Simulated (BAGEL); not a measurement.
# C2H5AlS (SMILES C=C[S][AlH2]): B3LYP/cc-pVDZ (density fitting with qzvpp-jkfit)

What is the energy change on altering one bond length of C2H5AlS at B3LYP/cc-pVDZ (density fitting with qzvpp-jkfit)? 

The results are computed with BAGEL 1.2.2.

## (1) The structure to begin with

C2H5AlS: 9 atoms, total charge 0, spin state singlet. As SMILES, `C=C[S][AlH2]`. The shape comes from GFN2-xTB, which is rough for such elements, and wasn't checked as a minimum. This is one conformer, not always the lowest.

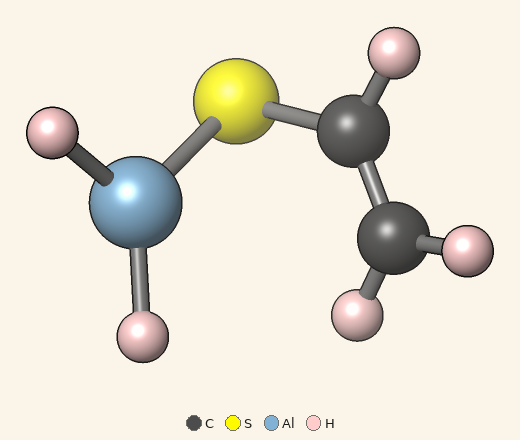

Viewed from a chosen angle; carbon dark grey, sulfur yellow, aluminium light blue, hydrogen pink.

## (2) A single-point energy at B3LYP/cc-pVDZ (density fitting with qzvpp-jkfit)

dft.json

```json
{ "bagel": [

{
  "title": "molecule",
  "basis": "cc-pvdz.json",
  "df_basis": "qzvpp-jkfit",
  "angstrom": true,
  "geometry": [
    { "atom": "C", "xyz": [   -0.516030,    1.132670,    0.559000 ] },
    { "atom": "C", "xyz": [    0.745170,    0.779020,    0.341030 ] },
    { "atom": "S", "xyz": [    1.437720,   -0.795770,    0.820380 ] },
    { "atom": "Al", "xyz": [   -0.031090,   -1.535760,   -0.636000 ] },
    { "atom": "H", "xyz": [   -0.871430,    2.115590,    0.295890 ] },
    { "atom": "H", "xyz": [   -1.211430,    0.473780,    1.059710 ] },
    { "atom": "H", "xyz": [    1.468660,    1.462100,   -0.080960 ] },
    { "atom": "H", "xyz": [   -1.540960,   -1.613220,   -0.371210 ] },
    { "atom": "H", "xyz": [    0.519400,   -2.018410,   -1.987840 ] }
  ]
},
{
  "title": "ks",
  "xc_func": "b3lyp"
},
{
  "title": "print",
  "file": "orbitals.molden",
  "orbitals": true
}

]}
```

The basis set cc-pVDZ is read from a file made from the Basis Set Exchange's data (not shown).

Run with:

```bash
$ BAGEL_NUM_THREADS=1 BAGEL dft.json > dft.out
```

The program printed:

```text
* using 1 threads per process

  ===============================================================
  ===============================================================

  *** Geometry ***

  { "atom" : "C", "xyz" : [     -0.975155,      2.140436,      1.056357 ] },
  { "atom" : "C", "xyz" : [      1.408167,      1.472134,      0.644453 ] },
  { "atom" : "S", "xyz" : [      2.716897,     -1.503787,      1.550294 ] },
  { "atom" : "Al", "xyz" : [     -0.058752,     -2.902166,     -1.201866 ] },
  { "atom" : "H", "xyz" : [     -1.646764,      3.997886,      0.559151 ] },
  { "atom" : "H", "xyz" : [     -2.289271,      0.895314,      2.002562 ] },
  { "atom" : "H", "xyz" : [      2.775365,      2.762969,     -0.152992 ] },
  { "atom" : "H", "xyz" : [     -2.911992,     -3.048544,     -0.701485 ] },
  { "atom" : "H", "xyz" : [      0.981524,     -3.814242,     -3.756473 ] },

  Number of auxiliary basis functions:      496

  Since a DF basis is specified, we compute 2- and 3-index integrals:
    o Being stored without compression. Storage requirement is 0.031 GB

  Number of basis functions:       89
  Number of electrons      :       46

    * METHOD: MOLECULE                             0.22

  *** Kohn-Sham DFT ***

    * Removing 16752 points whose weight is below 1.00e-10
    * Grid points: 117402

  === Nuclear Repulsion ===
   188.5558850690

       - DIIS with orbital gradients will be used.

  === KS iteration (b3lyp / cc-pvdz.json) ===
      0       -686.71079113          0.10448546           0.37
      1       -686.97489968          0.13004553           0.34
      2       -680.71899237          0.12173788           0.34
      3       -712.23279492          0.08924672           0.34
      4       -719.11790923          0.03306320           0.34
      5       -719.23504321          0.02906084           0.34
      6       -719.83374112          0.00642319           0.34
      7       -719.85729616          0.00359938           0.34
      8       -719.86472815          0.00059059           0.34
      9       -719.86500112          0.00015463           0.34
     10       -719.86501249          0.00007126           0.34
     11       -719.86501545          0.00001487           0.34
     12       -719.86501557          0.00000357           0.34
     13       -719.86501558          0.00000080           0.34
     14       -719.86501558          0.00000025           0.34
     15       -719.86501558          0.00000005           0.34
     16       -719.86501558          0.00000002           0.34
     17       -719.86501558          0.00000001           0.34
    * SCF iteration converged.

    * Permanent dipole moment:
           (    0.330936,    -0.444340,     0.075060) a.u.

    * METHOD: KS                                   6.80

    * METHOD: PRINT                                0.01

  ===============================================================
```

Wall time 7.2 s (1 thread of Arm Neoverse V2, shared host); peak memory 0.49 GiB.

## (3) The distorted shape at the same level

input.json

```json
{ "bagel" : [

{
  "title" : "molecule",
  "basis" : "cc-pvdz.json",
  "df_basis" : "qzvpp-jkfit",
  "angstrom" : true,
  "geometry" : [
    { "atom" : "C", "xyz" : [      -0.619927,       1.368923,       0.487087 ] },
    { "atom" : "C", "xyz" : [       0.641273,       1.015273,       0.269117 ] },
    { "atom" : "S", "xyz" : [       1.437720,      -0.795770,       0.820380 ] },
    { "atom" : "Al", "xyz" : [      -0.031090,      -1.535760,      -0.636000 ] },
    { "atom" : "H", "xyz" : [      -0.975327,       2.351843,       0.223977 ] },
    { "atom" : "H", "xyz" : [      -1.315327,       0.710033,       0.987797 ] },
    { "atom" : "H", "xyz" : [       1.364763,       1.698353,      -0.152873 ] },
    { "atom" : "H", "xyz" : [      -1.540960,      -1.613220,      -0.371210 ] },
    { "atom" : "H", "xyz" : [       0.519400,      -2.018410,      -1.987840 ] }
  ]
},

{ "title" : "ks", "xc_func" : "b3lyp" },

{ "title" : "print", "file" : "orbitals.molden", "orbitals" : true }

]}
```

The basis set cc-pVDZ is read from a file made from the Basis Set Exchange's data (not shown).

Run with:

```bash
$ BAGEL_NUM_THREADS=1 BAGEL input.json > input.out
```

The program printed:

```text
* using 1 threads per process

  ===============================================================
  ===============================================================

  *** Geometry ***

  { "atom" : "C", "xyz" : [     -1.171492,      2.586890,      0.920461 ] },
  { "atom" : "C", "xyz" : [      1.211830,      1.918588,      0.508557 ] },
  { "atom" : "S", "xyz" : [      2.716897,     -1.503787,      1.550294 ] },
  { "atom" : "Al", "xyz" : [     -0.058752,     -2.902166,     -1.201866 ] },
  { "atom" : "H", "xyz" : [     -1.843101,      4.444339,      0.423255 ] },
  { "atom" : "H", "xyz" : [     -2.485608,      1.341768,      1.866666 ] },
  { "atom" : "H", "xyz" : [      2.579028,      3.209422,     -0.288888 ] },
  { "atom" : "H", "xyz" : [     -2.911992,     -3.048544,     -0.701485 ] },
  { "atom" : "H", "xyz" : [      0.981524,     -3.814242,     -3.756473 ] },

  Number of auxiliary basis functions:      496

  Since a DF basis is specified, we compute 2- and 3-index integrals:
    o Being stored without compression. Storage requirement is 0.031 GB

  Number of basis functions:       89
  Number of electrons      :       46

    * METHOD: MOLECULE                             0.22

  *** Kohn-Sham DFT ***

    * Removing 16290 points whose weight is below 1.00e-10
    * Grid points: 117864

  === Nuclear Repulsion ===
   180.3872085125

       - DIIS with orbital gradients will be used.

  === KS iteration (b3lyp / cc-pvdz.json) ===
      0       -683.39566793          0.10272744           0.37
      1       -683.88451034          0.15469894           0.34
      2       -671.27167802          0.11578770           0.34
      3       -704.72017553          0.09171252           0.34
      4       -715.71521455          0.07142873           0.34
      5       -719.03857537          0.03028502           0.34
      6       -719.79352210          0.00922683           0.34
      7       -719.83893553          0.00443149           0.34
      8       -719.84693815          0.00292820           0.34
      9       -719.85123686          0.00075549           0.34
     10       -719.85148533          0.00031097           0.34
     11       -719.85156150          0.00004781           0.34
     12       -719.85156294          0.00001803           0.34
     13       -719.85156309          0.00000724           0.34
     14       -719.85156313          0.00000179           0.34
     15       -719.85156314          0.00000099           0.34
     16       -719.85156314          0.00000015           0.34
     17       -719.85156314          0.00000008           0.34
     18       -719.85156314          0.00000002           0.34
     19       -719.85156314          0.00000001           0.34
    * SCF iteration converged.

    * Permanent dipole moment:
           (    0.424099,    -0.549875,     0.103877) a.u.

    * METHOD: KS                                   7.49

    * METHOD: PRINT                                0.01

  ===============================================================
```

Run time: 8.1 s. Hardware: 1 thread of Arm Neoverse V2, shared host; peak memory 0.49 GiB.

## (4) Summary of results

Level: B3LYP/cc-pVDZ (density fitting with qzvpp-jkfit).

```
                                                         quantity          value
                                        first shape: total energy  -719.86502 Eh
                                       first shape: dipole moment         1.42 D
                                         first shape: HOMO energy       -6.43 eV
                                         first shape: LUMO energy       -1.43 eV
                                       first shape: HOMO–LUMO gap        5.00 eV
                                    distorted shape: total energy  -719.85156 Eh
                                   distorted shape: dipole moment         1.78 D
                                     distorted shape: HOMO energy       -6.53 eV
                                     distorted shape: LUMO energy       -1.55 eV
                                   distorted shape: HOMO–LUMO gap        4.99 eV
energy change with the C2–S3 bond stretched from 1.786 to 2.054 Å       0.366 eV
```

With the C2–S3 bond stretched from 1.786 to 2.054 Å the energy rises by 0.37 eV (8.4 kcal/mol). The first shape isn't relaxed at this level, so the change isn't measured from a minimum.
